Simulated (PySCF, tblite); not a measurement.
# C₃H₁₁GeOP: geometry, infrared bands and NMR shifts

What infrared bands and NMR shifts should C₃H₁₁GeOP (`COC[CH2][GeH2][PH2]`) show?

The runs use tblite 0.8.0 and PySCF 2.14.0, with density-fitted response routines of our own; the level of theory stands in each step. All values are computed, except where a source is named. Atoms are numbered from 0 throughout.

### Step 1. The molecule as given

17 atoms, charge 0, multiplicity 1; geometry from: force field or distance geometry start.

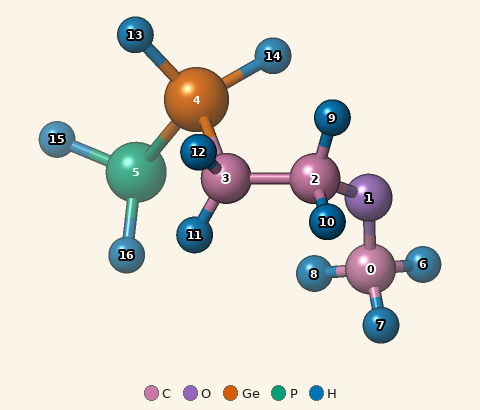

As it starts; carbon pink, oxygen purple, germanium orange, phosphorus teal, hydrogen blue, atoms numbered.

### Step 2. Relaxing the molecule with GFN2-xTB

Job settings and geometry (Å):

```
{"job": {"kind": "relax", "xc": "GFN2-xTB", "basis": "xTB"}, "charge": 0, "multiplicity": 1}
C     -2.138000    -0.883600    -0.007900
O     -1.778800     0.352800     0.365600
C     -0.999400     1.160200    -0.337700
C      0.357100     0.840600    -0.765700
Ge     1.483800     0.512700     0.803900
P      2.203400    -1.663000     0.676200
H     -2.787400    -1.296100     0.822800
H     -2.713200    -1.022400    -0.911200
H     -1.228100    -1.549200     0.002700
H     -0.957900     2.145300     0.191400
H     -1.576100     1.417500    -1.290000
H      0.524100     0.027600    -1.458400
H      0.792600     1.762200    -1.218400
H      2.714600     1.437700     0.839700
H      0.681600     0.693600     2.109900
H      3.637100    -1.756500     0.773100
H      1.777600    -2.167200    -0.605700
```

Command:

```
$ OMP_NUM_THREADS=1 python probes_run.py task.json out
```

The driver reads the jobs from task.json and runs them one after another.

Log:

```text
step      E/eV     max force
  0    -557.20694    4.570
  1    -557.76941    1.531
  2    -557.94487    1.356
  3    -558.15835    1.100
  4    -558.28546    1.186
  5    -558.36038    0.613
  6    -558.39414    0.443
  7    -558.41037    0.396
  8    -558.42724    0.487
  9    -558.44528    0.397
 10    -558.46582    0.442
 11    -558.48384    0.336
 12    -558.49797    0.326
 13    -558.51131    0.290
 14    -558.52360    0.258
 15    -558.53258    0.229
 16    -558.53733    0.124
 17    -558.53955    0.116
 18    -558.54126    0.109
 19    -558.54333    0.125
 20    -558.54525    0.112
 21    -558.54661    0.088
 22    -558.54751    0.063
 23    -558.54823    0.090
 24    -558.54889    0.090
 25    -558.54949    0.059
 26    -558.55009    0.065
 27    -558.55080    0.074
 28    -558.55180    0.127
 29    -558.55311    0.152
 30    -558.55453    0.121
 31    -558.55588    0.092
 32    -558.55713    0.082
 33    -558.55838    0.114
 34    -558.55964    0.128
 35    -558.56078    0.089
 36    -558.56185    0.082
 37    -558.56306    0.087
 38    -558.56448    0.108
 39    -558.56586    0.105
 40    -558.56692    0.067
 41    -558.56767    0.063
 42    -558.56833    0.058
 43    -558.56911    0.079
 44    -558.57015    0.083
 45    -558.57161    0.107
 46    -558.57365    0.122
 47    -558.57619    0.149
 48    -558.57878    0.146
 49    -558.58117    0.109
 50    -558.58324    0.117
 51    -558.58290    0.279
 52    -558.58664    0.114
 53    -558.58830    0.095
 54    -558.59228    0.108
 55    -558.59399    0.134
 56    -558.59679    0.124
 57    -558.59976    0.104
 58    -558.60210    0.102
 59    -558.60370    0.111
 60    -558.60514    0.106
 61    -558.60628    0.117
 62    -558.60788    0.103
 63    -558.60987    0.113
 64    -558.61151    0.106
 65    -558.61289    0.081
 66    -558.61393    0.073
 67    -558.61468    0.067
 68    -558.61541    0.054
 69    -558.61611    0.069
 70    -558.61672    0.068
 71    -558.61738    0.069
 72    -558.61829    0.088
 73    -558.61954    0.090
 74    -558.62093    0.093
 75    -558.62196    0.060
 76    -558.62256    0.053
 77    -558.62296    0.050
 78    -558.62346    0.048
 79    -558.62389    0.042
 80    -558.62429    0.046
 81    -558.62469    0.045
 82    -558.62517    0.057
 83    -558.62576    0.070
 84    -558.62651    0.077
 85    -558.62747    0.076
 86    -558.62861    0.082
 87    -558.62978    0.082
 88    -558.63080    0.065
 89    -558.63157    0.058
 90    -558.63211    0.056
 91    -558.63244    0.071
 92    -558.63282    0.048
 93    -558.63316    0.045
 94    -558.63380    0.045
 95    -558.63415    0.051
 96    -558.63474    0.044
 97    -558.63528    0.052
 98    -558.63583    0.052
 99    -558.63638    0.054
100    -558.63687    0.054
101    -558.63727    0.046
102    -558.63760    0.043
103    -558.63794    0.058
104    -558.63822    0.056
105    -558.63839    0.036
106    -558.63849    0.024
107    -558.63860    0.032
108    -558.63874    0.033
109    -558.63888    0.034
110    -558.63896    0.019
111    -558.63900    0.015
112    -558.63903    0.015
113    -558.63906    0.016
114    -558.63909    0.014
115    -558.63913    0.012
116    -558.63916    0.014
117    -558.63919    0.018
118    -558.63924    0.020
119    -558.63929    0.016
120    -558.63933    0.012
121    -558.63935    0.011
122    -558.63937    0.009
```

Along the way: (not every step is listed)

| step | energy from step 0 (eV) | largest force (eV/Å) |
| --- | --- | --- |
| 0 | 0.0000 | 4.5695 |
| 1 | -0.5625 | 1.5305 |
| 2 | -0.7379 | 1.3564 |
| 3 | -0.9514 | 1.1005 |
| 4 | -1.0785 | 1.1858 |
| 5 | -1.1534 | 0.6127 |
| 6 | -1.1872 | 0.4432 |
| 7 | -1.2034 | 0.3962 |
| 8 | -1.2203 | 0.4866 |
| 18 | -1.3343 | 0.1094 |
| 28 | -1.3449 | 0.1266 |
| 38 | -1.3575 | 0.1079 |
| 48 | -1.3718 | 0.1460 |
| 58 | -1.3952 | 0.1015 |
| 68 | -1.4085 | 0.0543 |
| 78 | -1.4165 | 0.0482 |
| 88 | -1.4239 | 0.0646 |
| 98 | -1.4289 | 0.0518 |
| 108 | -1.4318 | 0.0330 |
| 117 | -1.4322 | 0.0178 |
| 118 | -1.4323 | 0.0197 |
| 119 | -1.4323 | 0.0160 |
| 120 | -1.4324 | 0.0120 |
| 121 | -1.4324 | 0.0109 |
| 122 | -1.4324 | 0.0092 |

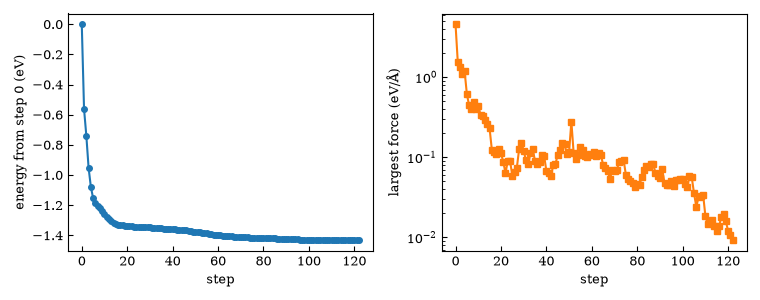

Energy and force, step by step.

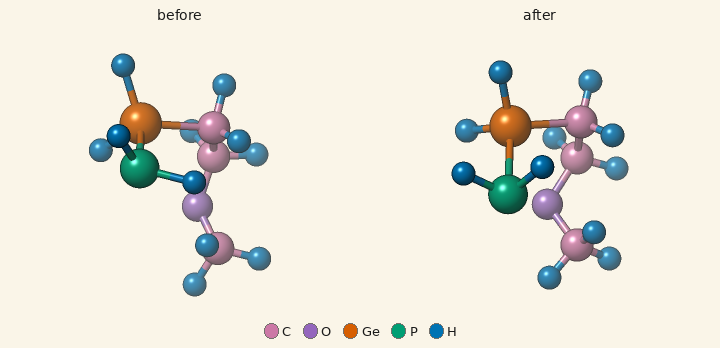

Before and after, at one scale.

Distances of close pairs at the start and the end, largest changes first:

```csv
bond,before (Å),after (Å),change (Å)
O1–C2,1.324,1.413,+0.089
C0–O1,1.341,1.405,+0.064
C2–C3,1.458,1.521,+0.064
P5–H15,1.440,1.388,-0.052
P5–H16,1.442,1.392,-0.050
C0–H6,1.132,1.088,-0.044
C2–H10,1.143,1.099,-0.044
Ge4–H14,1.543,1.504,-0.039
```

The next job starts from the end point, and lists it.

### Step 3. Vibrational analysis with GFN2-xTB

Job settings and geometry (Å):

```
{"job": {"kind": "ir", "xc": "GFN2-xTB", "basis": "xTB"}, "charge": 0, "multiplicity": 1}
C     -1.817909    -1.005262    -0.014218
O     -1.381967     0.187214     0.586693
C     -1.084526     1.222406    -0.328562
C      0.326106     1.068570    -0.877253
Ge     1.459186     0.425192     0.634090
P      1.500366    -1.876087     0.766609
H     -1.994385    -1.710077     0.795722
H     -2.749163    -0.843362    -0.570572
H     -1.065154    -1.425717    -0.691637
H     -1.147591     2.143817     0.256332
H     -1.839684     1.259811    -1.126151
H      0.345540     0.345163    -1.693587
H      0.682460     2.016256    -1.275872
H      2.862033     0.988751     0.422525
H      0.992999     1.065678     1.912746
H      2.627348    -1.880983     1.577386
H      2.277344    -1.969340    -0.384160
```

Log:

```text
mode    cm-1     km/mol
  1      53.0      0.62
  2      82.5      4.94
  3      89.0      5.43
  4     107.3      1.02
  5     147.2     12.50
  6     185.8      1.94
  7     208.6     10.95
  8     358.4     19.20
  9     375.0     30.03
 10     415.3      6.41
 11     449.9      6.00
 12     550.2     53.97
 13     614.3    165.73
 14     625.9     28.97
 15     717.2     88.46
 16     743.5      8.49
 17     763.3    199.03
 18     849.3    229.33
 19     900.9     42.25
 20     967.1     10.55
 21    1032.5     21.14
 22    1089.2     53.51
 23    1130.8     11.16
 24    1131.7      2.65
 25    1142.6     26.49
 26    1156.3     20.23
 27    1225.3      7.72
 28    1273.0      8.83
 29    1333.6     13.44
 30    1405.1      0.46
 31    1458.6      1.00
 32    1468.6      4.96
 33    1474.1      2.04
 34    1480.6      1.93
 35    1812.8    413.45
 36    1977.5    371.64
 37    2245.2    114.79
 38    2314.6    142.52
 39    2877.8     87.02
 40    2898.0     79.97
 41    2916.9     39.43
 42    2956.2      0.88
 43    2966.0     83.83
 44    2996.2     31.95
 45    3029.2     12.01
```

Which atoms move in the most intense modes:

```
cm⁻¹  km/mol                                  atoms
 614   165.7                     H13 62 %, H15 14 %
 717    88.5                     H15 75 %, H13 10 %
 763   199.0  H12 28 %, C3 26 %, H11 13 %, H13 11 %
 849   229.3                     H14 50 %, H13 45 %
1813   413.4                               H13 94 %
1978   371.6                               H14 94 %
2245   114.8                     H16 69 %, H15 28 %
2315   142.5                     H15 69 %, H16 27 %
```

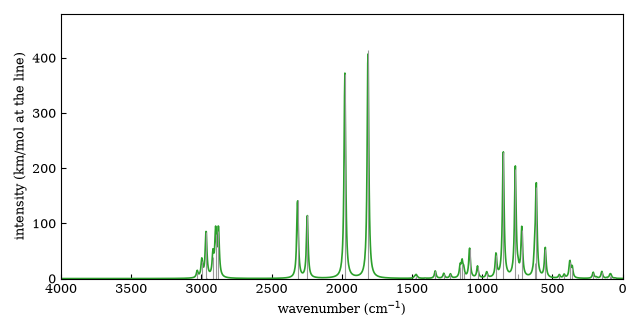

The infrared spectrum from these modes, unscaled. Lines are broadened to a width of 14 cm⁻¹ (Lorentzian).

### Step 4. NMR shieldings: PBE0/pcSseg-1

Same as in step 3 but for these lines:

```diff
@@ -1,2 +1,2 @@
-{"job": {"kind": "ir", "xc": "GFN2-xTB", "basis": "xTB"}, "charge": 0, "multiplicity": 1}
+{"job": {"kind": "nmr", "xc": "PBE0", "basis": "pcSseg-1"}, "charge": 0, "multiplicity": 1}
 C     -1.817909    -1.005262    -0.014218
```

Method: GIAO PBE0/pcSseg-1 NMR shielding, non-relativistic, gas phase.

Log:

```text
coarse grid: 61744 points
cycle   1  E = -2613.5225755374  dE = -2.408e-01  |g| = 9.912e-01  |ddm| = 3.590e+00
cycle   2  E = -2613.4460258931  dE =  7.655e-02  |g| = 1.143e+00  |ddm| = 1.400e+00
cycle   3  E = -2613.6136371262  dE = -1.676e-01  |g| = 1.741e-01  |ddm| = 9.790e-01
cycle   4  E = -2613.6183440935  dE = -4.707e-03  |g| = 6.355e-02  |ddm| = 1.459e-01
cycle   5  E = -2613.6188600250  dE = -5.159e-04  |g| = 9.097e-03  |ddm| = 4.776e-02
cycle   6  E = -2613.6188778859  dE = -1.786e-05  |g| = 2.505e-03  |ddm| = 1.162e-02
cycle   7  E = -2613.6188795226  dE = -1.637e-06  |g| = 6.261e-04  |ddm| = 2.930e-03
final grid: 128888 points
cycle   8  E = -2613.6189323578  dE =  2.486e-09  |g| = 7.709e-04  |ddm| = 2.041e-03
cycle   9  E = -2613.6189322402  dE =  1.176e-07  |g| = 1.034e-03  |ddm| = 1.621e-03
cycle  10  E = -2613.6189325091  dE = -2.689e-07  |g| = 5.565e-05  |ddm| = 9.173e-04
cycle  11  E = -2613.6189325096  dE = -5.580e-10  |g| = 1.562e-05  |ddm| = 5.497e-05
converged SCF energy = -2613.6189325096

GIAO shielding tensors (ppm)
atom      isotropic    diamagn.    paramagn.     s11        s22        s33       span
  0 C      126.100     245.746    -119.646     91.713    111.767    174.819     83.106
  1 O      299.094     397.503     -98.409    229.312    318.507    349.462    120.149
  2 C      115.221     244.717    -129.497     84.418    101.507    159.736     75.318
  3 C      168.199     252.870     -84.671    136.633    175.217    192.748     56.115
  4 Ge    1502.527    2756.748   -1254.221   1422.549   1491.816   1593.216    170.667
  5 P      618.063     966.783    -348.720    553.256    608.784    692.149    138.893
  6 H       27.938      29.144      -1.206     23.930     25.715     34.169     10.240
  7 H       28.600      28.803      -0.203     24.204     26.276     35.320     11.116
  8 H       28.264      31.267      -3.003     23.391     28.751     32.651      9.261
  9 H       27.791      30.234      -2.443     22.686     26.774     33.913     11.227
 10 H       28.215      29.950      -1.735     23.372     27.447     33.825     10.454
 11 H       29.913      32.547      -2.634     26.983     27.858     34.897      7.914
 12 H       30.498      31.289      -0.791     24.921     28.113     38.459     13.538
 13 H       27.241      29.985      -2.744     19.905     22.374     39.444     19.539
 14 H       27.550      30.386      -2.836     21.021     22.949     38.681     17.660
 15 H       30.345      28.848       1.497     24.268     26.751     40.018     15.750
 16 H       30.601      29.246       1.355     25.000     27.913     38.888     13.888
```

Wall time 29 s (1 thread of Arm Neoverse V1, shared host); peak memory 0.99 GiB.

The references, computed at this level on geometries of the same kind, shield at (ppm): ¹H TMS 31.72, ¹³C TMS 186.9, ¹⁷O H2O 336.1, ³¹P H3PO4 318.4, ⁷³Ge GeMe4 1331. Their shielding less the atom's gives the shift. The references are single molecules in the gas phase, so shifts against H2O, NH3, PH3, H3PO4 or CFCl3 are not on the usual liquid scales and can be off by tens of ppm. Atoms listed in one row are averaged.

| atoms | environment | σ (ppm) | δ (ppm) |
| --- | --- | --- | --- |
| C2 | sp3 CH2 bonded to O | 115.2 | 71.7 |
| C0 | methyl carbon bonded to O | 126.1 | 60.8 |
| C3 | sp3 CH2 bonded to Ge | 168.2 | 18.7 |
| H13, H14 | hydrogen on a germanium bonded to C, P | 27.40 | 4.32 |
| H9, H10 | hydrogen on an sp3 CH2 bonded to O | 28.00 | 3.71 |
| H6, H7, H8 | hydrogen on a methyl carbon bonded to O | 28.27 | 3.45 |
| H11, H12 | hydrogen on an sp3 CH2 bonded to Ge | 30.21 | 1.51 |
| H15, H16 | hydrogen on a phosphorus bonded to Ge | 30.47 | 1.24 |
| O1 | ether oxygen | 299.1 | 37.0 |
| Ge4 | germanium bonded to C, P, 2 H | 1503 | -172 |
| P5 | phosphorus bonded to Ge, 2 H | 618.1 | -299.7 |

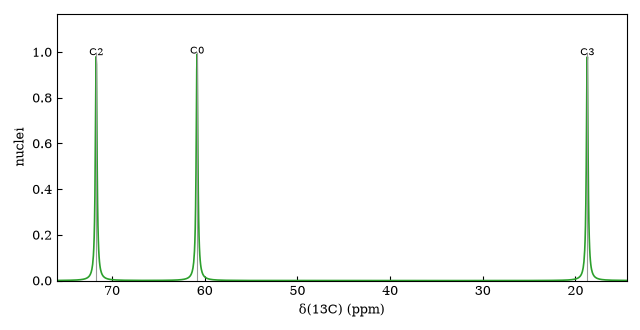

¹³C lines at the computed shifts, without couplings. Lines are broadened to a width of 0.21 ppm (Lorentzian).

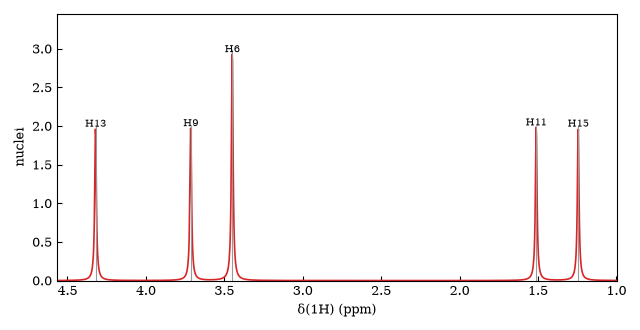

¹H lines at the computed shifts, without couplings. Lines are broadened to a width of 0.01 ppm (Lorentzian).

Charges from the same density, by scheme (e):

```
atoms  Mulliken    IAO  Hirshfeld  ESP fit
   C0     -0.03  -0.20      -0.05    -0.33
   O1     -0.52  -0.39      -0.13    -0.26
   C2      0.06  -0.05       0.00     0.07
   C3     -0.50  -0.51      -0.16    -0.35
  Ge4      0.14   0.47       0.27     0.46
   P5     -0.10  -0.09       0.00    -0.32
```

IAO charges:

C0 -0.20; O1 -0.39; C2 -0.05; C3 -0.51; Ge4 0.47; P5 -0.09; H6 0.16; H7 0.12; H8 0.11; H9 0.15; H10 0.12; H11 0.14; H12 0.15; H13 -0.11; H14 -0.08; H15 0.00; H16 -0.01

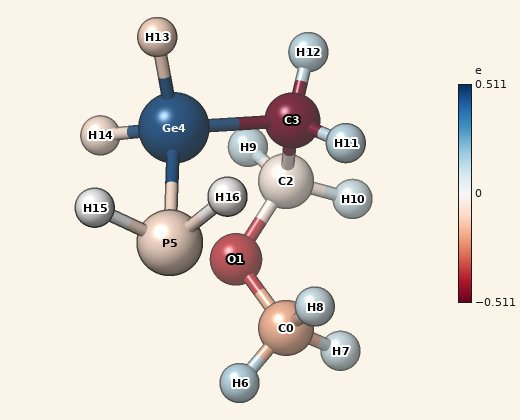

IAO charges, as colours on the atoms.

Mayer bond orders: C0–O1 0.93, O1–C2 0.91, C2–C3 1.01, C3–Ge4 0.92, Ge4–P5 1.03.

### Step 5. Summary of results

| quantity | value |
| --- | --- |
| strongest single infrared mode (GFN2-xTB) | 1813 cm⁻¹, 413 km/mol |
| zero-point energy (GFN2-xTB) | 80.1 kcal/mol |
| ¹³C shifts against TMS (PBE0/pcSseg-1) | 71.7, 60.8, 18.7 ppm |
| ¹H shifts against TMS (PBE0/pcSseg-1, means over atoms taken as alike) | 4.32, 3.71, 3.45, 1.51, 1.24 ppm |
| ¹⁷O shifts against H2O (PBE0/pcSseg-1) | 37.0 ppm |
| ⁷³Ge shifts against GeMe4 (PBE0/pcSseg-1) | -172 ppm |
| ³¹P shifts against H3PO4 (PBE0/pcSseg-1) | -299.7 ppm |

In words: Over 122 steps the energy fell by 1.432 eV; of the close pairs, O1–C2 changed most, 1.324 to 1.413 Å. All 45 modes are real, so the xTB geometry is a minimum. The strongest single mode, at 1813 cm⁻¹, moves mainly H13. Unscaled tight-binding wavenumbers are off by several per cent, some by more. Its intensities can rank the bands wrongly. At PBE0/pcSseg-1: The largest span, 171 ppm, is at Ge4, where the paramagnetic term is -1254 ppm. Spin-orbit coupling is left out, which matters for shieldings and couplings at and beside the heavy atoms.
